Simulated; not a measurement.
# NbSb4Pt: one candidate structure, part 2 of 3

Where does NbSb4Pt go from the start given, HoCdCu4 type (F-43m, No. 216)?

DFT PBE, scalar-relativistic, plane waves, PAW.

## (3) Rough relaxation on the coarse mesh

File input.yaml:

```yaml
crystal:
  lattice:
    - [0.0, 4.0522914243, 4.0522914243]
    - [4.0522914243, 0.0, 4.0522914243]
    - [4.0522914243, 4.0522914243, 0.0]
  atoms:
    - { symbol: Nb, position: [0.25, 0.25, 0.25] }
    - { symbol: Sb, position: [0.62577, 0.12269, 0.62577] }
    - { symbol: Sb, position: [0.62577, 0.62577, 0.12269] }
    - { symbol: Sb, position: [0.62577, 0.62577, 0.62577] }
    - { symbol: Sb, position: [0.12269, 0.62577, 0.62577] }
    - { symbol: Pt, position: [0.0, 0.0, 0.0] }
basis:
  ecutwfc: 420
kpoints:
  mp_grid: { grid: [4, 4, 4] }
hamiltonian:
  xc: pbe
scf:
  occupations: { method: gaussian, width: 0.1 }
  lower_state_search: "off"
output:
  forces: true
  stress: true
  eigenvalues: true
relax:
  adjacent_minimum: "off"
  f_tol: 0.04
  max_steps: 70
  cell: { stress_tol: 0.4 }
```

Launch:

```bash
$ dft run input.yaml --threads 1 --pin off --max-ram 2560MiB --backend cpu --events-out ev --progress --plain --runs-dir out
```

The program printed:

```text
Warning: RAYON_NUM_THREADS=1 ignored (pool sized by the plan → 1); use --threads N
Engine: dft, aarch64-unknown-linux-gnu
Pseudopotentials: kind: paw
Pseudopotential: Nb, paw, valence charge 13, recommended cutoff 420 eV (normal), Nb.paw
Pseudopotential: Sb, paw, valence charge 15, recommended cutoff 420 eV (normal), Sb.paw
Pseudopotential: Pt, paw, valence charge 18, recommended cutoff 420 eV (normal), Pt.paw
Functional definition: PBE
  parameter kappa = 0.804
  parameter beta = 0.06672455060314922
  exchange = pbe_x(kappa = kappa, mu = beta*pi^2/3)
  correlation = pbe_c(beta = beta)
Crystal: 6 atoms, lattice volume = 133.086 Å³
Basis set: ecut = 420 eV, 2637 PW (Γ), exchange–correlation on 80×80×80 points (8 copies of the dense FFT grid, shifted against one another)
Bands: 55, of which v1, the nominal top of the filled ones, is band 46 counted from 1 (45 counted from 0)
Symmetry: 24 space group operations
Space group: F-43m (ITA 216), of the structure as read, at distance tolerance 5.1e-5 Å
k-points: 8 of 64 (time reversal used)
Non-local potential: Nb, projectors of the file, l = 0: 3, l = 1: 2, l = 2: 2, l = 3: 1
Non-local potential: Sb, projectors of the file, l = 0: 2, l = 1: 2, l = 2: 2, l = 3: 2
Non-local potential: Pt, projectors of the file, l = 0: 3, l = 1: 2, l = 2: 2, l = 3: 1
PAW form: soft (Blöchl's): semilocal exchange-correlation on the pseudo side does not see the compensation charge
PAW one-centre angular grid: Nb, 590 points (default); XC on 64 Gauss nodes
PAW one-centre angular grid: Sb, 590 points (default); XC on 64 Gauss nodes
PAW one-centre angular grid: Pt, 590 points (default); XC on 64 Gauss nodes
Initial density: superposition of atomic densities (neutral atoms: chi_scale 0, normalization atom), corrected by the library's trained network
Initial wavefunctions: pseudopotential atomic-orbital guess
Functional: x = pbe(κ = 0.804, μ = 0.2195149727645171), c = pbe(β = 0.06672455060314922)
SCF iter   1: F=—  HF=-43007.601070 eV  |F-HF|=—  |Δ(HF+E_count)|=         —  Δρ=9.09e-3  dr2=3.69e-1  ethr=1.77e-3  ⟨swp⟩=6.2  Hψ=1656  notcnv=0
preconditioner: auto → Kerker (q_TF=auto, 2.561 Å⁻¹)  [metal: Δε(μ)=0.021 eV  Ē_g=6.565 eV  σ=0.100 eV  W_gap=0.12  n_scr=26 (ndim 8)  ℏωp=19.0 eV  f_vac=0.000  D(μ)=7.22/eV (n_scr^D=64)]
SCF iter   2: F=—  HF=-43007.581197 eV  |F-HF|=—  |Δ(HF+E_count)|=   1.99e-2  Δρ=4.76e-3  dr2=1.03e-1  ethr=4.06e-4  ⟨swp⟩=1.0  Hψ=512  notcnv=0
SCF iter   3: F=—  HF=-43007.573905 eV  |F-HF|=—  |Δ(HF+E_count)|=   7.29e-3  Δρ=6.20e-4  dr2=5.42e-4  ethr=1.13e-4  ⟨swp⟩=1.5  Hψ=426  notcnv=0
SCF iter   4: F=—  HF=-43007.573994 eV  |F-HF|=—  |Δ(HF+E_count)|=   8.86e-5  Δρ=1.87e-4  dr2=7.11e-5  ethr=5.96e-7  ⟨swp⟩=2.0  Hψ=741  notcnv=0
SCF iter   5: F=—  HF=-43007.574012 eV  |F-HF|=—  |Δ(HF+E_count)|=   1.80e-5  Δρ=5.96e-5  dr2=1.11e-5  ethr=7.81e-8  ⟨swp⟩=2.4  Hψ=645  notcnv=0
SCF iter   6: F=—  HF=-43007.574011 eV  |F-HF|=—  |Δ(HF+E_count)|=   1.06e-6  Δρ=1.62e-5  dr2=9.50e-7  ethr=1.21e-8  ⟨swp⟩=2.0  Hψ=455  notcnv=0
SCF iter   7: F=-43007.574011 eV  HF=-43007.574011 eV  |F-HF|=6.81e-8  |Δ(HF+E_count)|=   6.40e-8  Δρ=4.88e-6  dr2=8.36e-8  ethr=1.10e-10  ⟨swp⟩=9.6  Hψ=1815  notcnv=0
SCF 1 converged in 7 iterations: F = -43007.574011 eV  dr2 = 8.36e-8
relax step   1: F+E_penalty+E_count = -43007.57401090 eV  Δ(F+E_penalty+E_count) = +0.000e0 eV  max|allowed force component| = 2.850e-1 eV/Å  Δτ_max = 0.0000 Å  P = +10.537 GPa  Ω = 133.086 Å³  (7 SCF iters, dr2 threshold 1.00e-7 eV, accepted)
Crystal: 6 atoms, lattice volume = 153.521 Å³
Basis set: ecut = 420 eV, 2975 PW (Γ), exchange–correlation on 80×80×80 points (8 copies of the dense FFT grid, shifted against one another)
Initial density: handed on by an earlier stage of this run
Initial wavefunctions: those handed on with the density
iter 1 solved again at ethr=1.42e-3 eV; its pass at ethr=3.10e-3 eV (dr2=1.29e0 eV) is discarded
SCF iter   1: F=—  HF=-43008.083663 eV  |F-HF|=—  |Δ(HF+E_count)|=         —  Δρ=1.73e-2  dr2=1.32e0  ethr=1.42e-3  ⟨swp⟩=1.0  Hψ=2472  notcnv=0
preconditioner: auto → Kerker (q_TF=auto, 2.501 Å⁻¹)  [metal: Δε(μ)=0.025 eV  Ē_g=5.885 eV  σ=0.100 eV  W_gap=0.14  n_scr=50 (ndim 8)  ℏωp=17.7 eV  f_vac=0.000  D(μ)=7.43/eV (n_scr^D=64)]
SCF iter   2: F=—  HF=-43007.988902 eV  |F-HF|=—  |Δ(HF+E_count)|=   9.48e-2  Δρ=7.41e-3  dr2=2.59e-1  ethr=1.42e-3  ⟨swp⟩=1.1  Hψ=443  notcnv=0
SCF iter   3: F=—  HF=-43007.967591 eV  |F-HF|=—  |Δ(HF+E_count)|=   2.13e-2  Δρ=1.72e-3  dr2=4.34e-3  ethr=2.85e-4  ⟨swp⟩=1.1  Hψ=486  notcnv=0
SCF iter   4: F=—  HF=-43007.967296 eV  |F-HF|=—  |Δ(HF+E_count)|=   2.95e-4  Δρ=6.01e-4  dr2=1.87e-3  ethr=4.77e-6  ⟨swp⟩=2.0  Hψ=795  notcnv=0
SCF iter   5: F=—  HF=-43007.967125 eV  |F-HF|=—  |Δ(HF+E_count)|=   1.70e-4  Δρ=2.39e-4  dr2=2.03e-4  ethr=2.05e-6  ⟨swp⟩=2.0  Hψ=472  notcnv=0
SCF iter   6: F=—  HF=-43007.967113 eV  |F-HF|=—  |Δ(HF+E_count)|=   1.25e-5  Δρ=4.75e-5  dr2=6.65e-6  ethr=2.24e-7  ⟨swp⟩=1.2  Hψ=425  notcnv=0
SCF iter   7: F=-43007.967112 eV  HF=-43007.967112 eV  |F-HF|=1.47e-7  |Δ(HF+E_count)|=   6.99e-7  Δρ=9.24e-6  dr2=2.21e-7  ethr=6.59e-10  ⟨swp⟩=9.8  Hψ=1860  notcnv=0
SCF 2 converged in 7 iterations: F = -43007.967112 eV  dr2 = 2.21e-7
relax step   2: F+E_penalty+E_count = -43007.96711182 eV  Δ(F+E_penalty+E_count) = -3.931e-1 eV  max|allowed force component| = 3.055e-1 eV/Å  Δτ_max = 0.0366 Å  P = -2.285 GPa  Ω = 153.521 Å³  energy of the carried Pulay correction = -5.800e-3 eV  (7 SCF iters, dr2 threshold 6.00e-7 eV, accepted)
Crystal: 6 atoms, lattice volume = 149.393 Å³
Basis set: ecut = 420 eV, 2891 PW (Γ), exchange–correlation on 80×80×80 points (8 copies of the dense FFT grid, shifted against one another)
iter 1 solved again at ethr=4.95e-5 eV; its pass at ethr=3.10e-3 eV (dr2=4.51e-2 eV) is discarded
SCF iter   1: F=—  HF=-43008.033749 eV  |F-HF|=—  |Δ(HF+E_count)|=         —  Δρ=3.47e-3  dr2=4.49e-2  ethr=4.95e-5  ⟨swp⟩=1.0  Hψ=2346  notcnv=0
preconditioner: auto → Kerker (q_TF=auto, 2.512 Å⁻¹)  [metal: Δε(μ)=0.051 eV  Ē_g=5.901 eV  σ=0.100 eV  W_gap=0.27  n_scr=50 (ndim 8)  ℏωp=18.0 eV  f_vac=0.000  D(μ)=8.51/eV (n_scr^D=64)]
SCF iter   2: F=—  HF=-43008.031122 eV  |F-HF|=—  |Δ(HF+E_count)|=   2.63e-3  Δρ=1.67e-3  dr2=1.06e-2  ethr=4.93e-5  ⟨swp⟩=1.0  Hψ=440  notcnv=0
SCF iter   3: F=—  HF=-43008.030303 eV  |F-HF|=—  |Δ(HF+E_count)|=   8.19e-4  Δρ=2.73e-4  dr2=2.08e-4  ethr=1.16e-5  ⟨swp⟩=1.1  Hψ=441  notcnv=0
SCF iter   4: F=—  HF=-43008.030272 eV  |F-HF|=—  |Δ(HF+E_count)|=   3.12e-5  Δρ=4.86e-5  dr2=5.60e-6  ethr=2.28e-7  ⟨swp⟩=2.0  Hψ=521  notcnv=0
iter 5 did not close the SCF: its close was put off for the readings that it lacked (scf_convergence_deferred on its scf_iter line)
SCF iter   5: F=-43008.030271 eV  HF=-43008.030271 eV  |F-HF|=2.31e-7  |Δ(HF+E_count)|=   4.95e-7  Δρ=1.19e-5  dr2=4.14e-7  ethr=6.15e-9  ⟨swp⟩=2.0  Hψ=563  notcnv=0
SCF iter   6: F=-43008.030271 eV  HF=-43008.030271 eV  |F-HF|=1.14e-8  |Δ(HF+E_count)|=   1.89e-8  Δρ=3.90e-6  dr2=2.77e-8  ethr=4.55e-10  ⟨swp⟩=3.4  Hψ=1533  notcnv=0
SCF 3 converged in 6 iterations: F = -43008.030271 eV  dr2 = 2.77e-8
relax step   3: F+E_penalty+E_count = -43008.03027122 eV  Δ(F+E_penalty+E_count) = -6.316e-2 eV  max|allowed force component| = 5.964e-2 eV/Å  Δτ_max = 0.0186 Å  P = -0.523 GPa  Ω = 149.393 Å³  energy of the carried Pulay correction = -4.695e-3 eV  (6 SCF iters, dr2 threshold 6.00e-7 eV, accepted)
Crystal: 6 atoms, lattice volume = 148.221 Å³
iter 1 solved again at ethr=4.45e-6 eV; its pass at ethr=3.10e-3 eV (dr2=4.05e-3 eV) is discarded
SCF iter   1: F=—  HF=-43008.033510 eV  |F-HF|=—  |Δ(HF+E_count)|=         —  Δρ=1.03e-3  dr2=4.04e-3  ethr=4.45e-6  ⟨swp⟩=2.0  Hψ=1952  notcnv=0
preconditioner: auto → Kerker (q_TF=auto, 2.515 Å⁻¹)  [metal: Δε(μ)=0.050 eV  Ē_g=5.950 eV  σ=0.100 eV  W_gap=0.27  n_scr=50 (ndim 8)  ℏωp=18.0 eV  f_vac=0.000  D(μ)=8.51/eV (n_scr^D=64)]
SCF iter   2: F=—  HF=-43008.033272 eV  |F-HF|=—  |Δ(HF+E_count)|=   2.38e-4  Δρ=4.79e-4  dr2=9.04e-4  ethr=4.44e-6  ⟨swp⟩=1.0  Hψ=440  notcnv=0
SCF iter   3: F=—  HF=-43008.033201 eV  |F-HF|=—  |Δ(HF+E_count)|=   7.08e-5  Δρ=8.17e-5  dr2=1.91e-5  ethr=9.93e-7  ⟨swp⟩=1.1  Hψ=441  notcnv=0
SCF iter   4: F=—  HF=-43008.033207 eV  |F-HF|=—  |Δ(HF+E_count)|=   6.10e-6  Δρ=1.72e-5  dr2=7.39e-7  ethr=2.10e-8  ⟨swp⟩=2.0  Hψ=504  notcnv=0
iter 5 did not close the SCF: its close was put off for the readings that it lacked (scf_convergence_deferred on its scf_iter line)
SCF iter   5: F=-43008.033207 eV  HF=-43008.033207 eV  |F-HF|=2.49e-8  |Δ(HF+E_count)|=   1.44e-7  Δρ=4.81e-6  dr2=4.50e-8  ethr=8.12e-10  ⟨swp⟩=2.4  Hψ=689  notcnv=0
SCF iter   6: F=-43008.033207 eV  HF=-43008.033207 eV  |F-HF|=3.57e-9  |Δ(HF+E_count)|=   9.97e-9  Δρ=1.74e-6  dr2=7.08e-9  ethr=4.95e-11  ⟨swp⟩=1.9  Hψ=1225  notcnv=0
SCF 4 converged in 6 iterations: F = -43008.033207 eV  dr2 = 7.08e-9
relax step   4: F+E_penalty+E_count = -43008.03320715 eV  Δ(F+E_penalty+E_count) = -2.936e-3 eV  max|allowed force component| = 6.224e-3 eV/Å  Δτ_max = 0.0045 Å  P = +0.054 GPa  Ω = 148.221 Å³  energy of the carried Pulay correction = -4.376e-3 eV  (6 SCF iters, dr2 threshold 6.00e-7 eV, accepted)
Initial wavefunctions: pseudopotential atomic-orbital guess (no wavefunctions were taken with the density)
iter 1 solved again at ethr=6.19e-7 eV; its pass at ethr=3.10e-3 eV (dr2=5.63e-4 eV) is discarded
SCF iter   1: F=—  HF=-43008.036561 eV  |F-HF|=—  |Δ(HF+E_count)|=         —  Δρ=1.34e-4  dr2=2.74e-6  ethr=6.19e-7  ⟨swp⟩=3.0  Hψ=2669  notcnv=0
preconditioner: auto → Kerker (q_TF=auto, 2.515 Å⁻¹)  [metal: Δε(μ)=0.056 eV  Ē_g=5.955 eV  σ=0.100 eV  W_gap=0.30  n_scr=50 (ndim 8)  ℏωp=18.0 eV  f_vac=0.000  D(μ)=8.46/eV (n_scr^D=64)]
SCF iter   2: F=—  HF=-43008.036587 eV  |F-HF|=—  |Δ(HF+E_count)|=   2.67e-5  Δρ=6.87e-5  dr2=6.77e-7  ethr=3.01e-9  ⟨swp⟩=2.0  Hψ=802  notcnv=0
SCF iter   3: F=—  HF=-43008.036600 eV  |F-HF|=—  |Δ(HF+E_count)|=   1.30e-5  Δρ=4.64e-6  dr2=7.91e-9  ethr=7.44e-10  ⟨swp⟩=2.0  Hψ=802  notcnv=0
iter 4 did not close the SCF: its close was put off for the readings that it lacked (scf_convergence_deferred on its scf_iter line)
SCF iter   4: F=-43008.036600 eV  HF=-43008.036600 eV  |F-HF|=1.46e-10  |Δ(HF+E_count)|=   3.65e-8  Δρ=7.54e-7  dr2=6.36e-10  ethr=8.69e-12  ⟨swp⟩=2.0  Hψ=582  notcnv=0
iter 5 did not close the SCF: its close was put off for the readings that it lacked (scf_convergence_deferred on its scf_iter line)
SCF iter   5: F=-43008.036600 eV  HF=-43008.036600 eV  |F-HF|=3.64e-11  |Δ(HF+E_count)|=  1.24e-10  Δρ=1.40e-7  dr2=3.97e-11  ethr=1.00e-12  ⟨swp⟩=2.1  Hψ=739  notcnv=0
SCF iter   6: F=-43008.036600 eV  HF=-43008.036600 eV  |F-HF|=7.28e-12  |Δ(HF+E_count)|=  1.46e-11  Δρ=3.97e-8  dr2=3.99e-12  ethr=1.00e-12  ⟨swp⟩=2.0  Hψ=968  notcnv=0
SCF 5 converged in 6 iterations: F = -43008.036600 eV  dr2 = 3.99e-12
relax step   5: F+E_penalty+E_count = -43008.03660019 eV  Δ(F+E_penalty+E_count) = -3.393e-3 eV  max|allowed force component| = 6.230e-3 eV/Å  Δτ_max = 0.0000 Å  P = +0.040 GPa  Ω = 148.221 Å³  stress off target by 4.00e-2 GPa  SCF on the basis re-selected at this cell (its energy is not comparable with the rows above)  (6 SCF iters)
basis re-selected at this cell: Δ(F+E_penalty+E_count) = -3.393e-3 eV, ΔP = -0.014 GPa vs the last step (what re-selecting the basis moved, of the pressure what is left beyond the Pulay correction that the steps carried, after the strain that the cell walked since its last selection, with what the two solves' SCF thresholds leave and, on support functions, any second-order correction that the steps lacked; it is no measure of the basis error at this ecutwfc). This SCF's stress stands 4.00e-2 GPa from its target on what of the cell is left free (relax.cell.stress_tol is 4.00e-1 GPa) and its largest allowed force component is 6.23e-3 eV/Å (relax.f_tol is 4.00e-2 eV/Å): within both
SCF converged after 6 iterations
Free energy (F): -43008.036600 eV
Harris-Foulkes:  -43008.036600 eV  (|F-HF|=7.28e-12)
Internal energy: -43007.994297 eV  (E = F + TS)
E sigma→0 (E₀):  -43008.015448 eV
Entropy (-TS):   -0.042304 eV (-7.051 meV/atom)
Fermi energy:    12.897532 eV
--- Per-component energies (eV) ---
  E_band       = -946.588659
  E_kinetic    = 1854.181097
  E_local      = -8727.993778  (includes V_loc(G=0)·N_el)
  E_nonlocal   = 1772.497731
  E_hartree    = 3710.386952
  E_xc         = -987.468470
  E_vxc        = -895.684613  (∫ρ·V_xc dr)
  E_paw        = -30827.639306  (= ΣΔE_a)
  E_vpaw       = -2370.363245  (= ΣTr[D̂ρ^β])
  E_aug_tail   = 0.000201  (compensation charges beyond the density's cutoff)
  E_ewald      = -9801.958723
  E_smearing   = -0.042304  (= −TS)
  E_closure    = 0.000000  (closes the sum)
  Σ components = -43008.036600   (vs F -43008.036600, Δ=0.00e0)
--- Forces (eV/Å), atoms counted from 1 ---
  atom   1  Nb     0.00000000     0.00000000     0.00000000
  atom   2  Sb     0.00622971    -0.00622971     0.00622971
  atom   3  Sb     0.00622971     0.00622971    -0.00622971
  atom   4  Sb    -0.00622971    -0.00622971    -0.00622971
  atom   5  Sb    -0.00622971     0.00622971     0.00622971
  atom   6  Pt     0.00000000    -0.00000000    -0.00000000
  max |Σ_I F_I| component: 7.00e-17 eV/Å
--- Stress (GPa, compression-positive) ---
        0.040010       0.000000       0.000000
        0.000000       0.040010      -0.000000
        0.000000      -0.000000       0.040010
  P = ⅓ Tr σ = 0.0400 GPa (0.400 kbar)
--- Band table (eV; the first three rows and the last of 8) ---
  k-point 0: bands = ["-84.1503", "-42.9823", "-38.3946", "-38.3946", "-38.3946", "-18.9827", "-18.9827", "-18.9827", "-16.6590", "-16.5807", "-16.5807", "-16.5807", "-16.5760", "-16.5760", "-16.4181", "-16.4181", "-16.4181", "-16.3659", "-16.3659", "-16.3659", "-16.3642", "-16.3642", "-16.3642", "-16.3555", "-16.3555", "-16.2832", "-16.2832", "-16.2832", "-0.4117", "5.0225", "5.0225", "5.0225", "5.5337", "8.0164", "8.0164", "8.0164", "9.0268", "9.0268", "10.7588", "11.4574", "11.4574", "11.4574", "12.1069", "12.1069", "13.6146", "13.6146", "13.6146", "14.4708", "14.4708", "14.9557", "14.9557", "14.9557", "15.3736", "17.1375", "17.1375"]
  k-point 1: bands = ["-84.1503", "-42.9823", "-38.3946", "-38.3946", "-38.3946", "-18.9827", "-18.9827", "-18.9827", "-16.6356", "-16.5761", "-16.5761", "-16.5678", "-16.5399", "-16.5399", "-16.4195", "-16.4105", "-16.4105", "-16.4011", "-16.3781", "-16.3781", "-16.3677", "-16.3677", "-16.3642", "-16.3579", "-16.3579", "-16.3152", "-16.3152", "-16.2832", "-0.1091", "3.1714", "4.8030", "4.8030", "6.6929", "8.4114", "8.4114", "8.8255", "9.5330", "9.5330", "11.1473", "11.3029", "11.3029", "11.8829", "12.0171", "12.0171", "12.9091", "13.0448", "13.0448", "14.0164", "14.0164", "14.5829", "15.5032", "15.5032", "15.5520", "16.6120", "16.6120"]
  k-point 2: bands = ["-84.1503", "-42.9823", "-38.3946", "-38.3946", "-38.3946", "-18.9827", "-18.9826", "-18.9826", "-16.6174", "-16.5739", "-16.5739", "-16.5209", "-16.4682", "-16.4553", "-16.4553", "-16.4429", "-16.4429", "-16.4178", "-16.3892", "-16.3892", "-16.3823", "-16.3823", "-16.3643", "-16.3590", "-16.3590", "-16.3446", "-16.3446", "-16.2832", "0.3901", "2.0350", "4.6260", "4.6260", "6.6839", "8.6829", "8.6829", "10.5440", "10.5440", "10.7010", "11.0964", "11.0964", "11.2144", "11.7431", "11.7431", "12.1005", "12.2395", "12.7069", "12.7069", "13.5659", "13.5659", "13.7953", "14.4083", "14.4083", "16.1117", "17.4043", "17.6860"]
  k-point 7: bands = ["-84.1503", "-42.9823", "-38.3946", "-38.3946", "-38.3946", "-18.9826", "-18.9826", "-18.9826", "-16.5542", "-16.5528", "-16.5524", "-16.5524", "-16.4735", "-16.4708", "-16.4562", "-16.4520", "-16.4062", "-16.4054", "-16.4009", "-16.4000", "-16.3739", "-16.3735", "-16.3701", "-16.3691", "-16.3615", "-16.3612", "-16.3414", "-16.3408", "1.1345", "1.2345", "4.1581", "4.1594", "8.7060", "8.7407", "8.7979", "8.9549", "10.7400", "10.9254", "10.9877", "11.0366", "11.1489", "11.7103", "11.9066", "11.9443", "12.7909", "12.8533", "13.3384", "13.5689", "13.6086", "14.1707", "15.3140", "15.5619", "15.5983", "16.3279", "16.6720"]
--- Relaxed structure (4 steps of the walk, 4 accepted, 1 SCFs on fresh bases) ---
  F+E_penalty+E_count = -43008.03660019 eV   max|allowed force component| = 6.230e-3 eV/Å   (the final SCF, on the basis selected at the relaxed cell)
  cell:  # Å, volume = 148.2208 Å³
    - [1.5286116098686773e-33, 4.2004235759926845, 4.2004235759926845]
    - [4.2004235759926845, 5.3246637743758916e-33, 4.2004235759926845]
    - [4.2004235759926845, 4.2004235759926845, 2.165533113980626e-33]
  atoms:
    - { symbol: Nb, position: [0.24999999999999997, 0.24999999999999997, 0.24999999999999997] }
    - { symbol: Sb, position: [0.624813776323732, 0.1255586710288038, 0.624813776323732] }
    - { symbol: Sb, position: [0.624813776323732, 0.624813776323732, 0.1255586710288038] }
    - { symbol: Sb, position: [0.624813776323732, 0.624813776323732, 0.624813776323732] }
    - { symbol: Sb, position: [0.1255586710288038, 0.624813776323732, 0.624813776323732] }
    - { symbol: Pt, position: [-2.229607192085554e-19, 2.6755286305026947e-20, 1.1593957398844915e-19] }
```

It took 25 s on 1 thread of Arm Neoverse V2, shared host; peak memory 0.41 GiB.

The steps of the relaxation:

| step | E - E(step 1) (eV/cell) | largest force component (eV/Å) | pressure (GPa) | volume (Å³) |
| --- | --- | --- | --- | --- |
| 1 | 0.0000 | 0.2850 | 10.54 | 133.09 |
| 2 | -0.3931 | 0.3055 | -2.28 | 153.52 |
| 3 | -0.4563 | 0.0596 | -0.52 | 149.39 |
| 4 | -0.4592 | 0.0062 | 0.05 | 148.22 |
| 5 | -0.4626 | 0.0062 | 0.04 | 148.22 |

Step 1 is the start. Step 5 repeats the geometry before it on a plane-wave basis chosen anew for that cell, so its energy need not be comparable with the rows above.

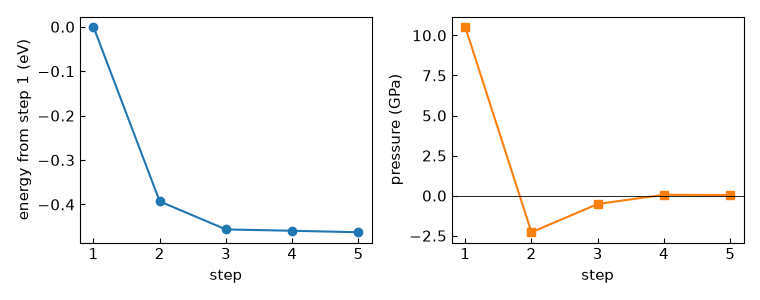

Energy and pressure along the relaxation.

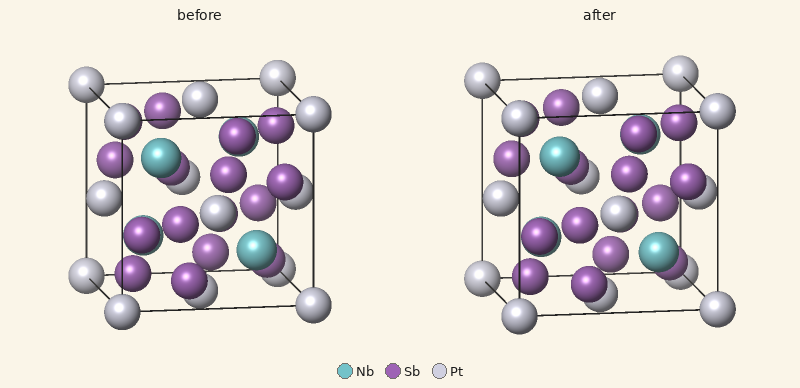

Before and after, at one scale.

Lengths and angles in the start's conventional setting:

|  | before | after | change |
| --- | --- | --- | --- |
| a (Å) | 8.105 | 8.401 | +3.7 % |
| b (Å) | 8.105 | 8.401 | +3.7 % |
| c (Å) | 8.105 | 8.401 | +3.7 % |
| volume (Å³/atom) | 22.18 | 24.70 | +11.4 % |
| shortest distance (Å) | 2.848 | 2.966 | +4.1 % |
| space group (0.01 Å) | F-43m | F-43m | same |

The run keeps the 24 symmetry operations of the start, so it could not have lowered the symmetry.

(Continued in part 3 of 3.)
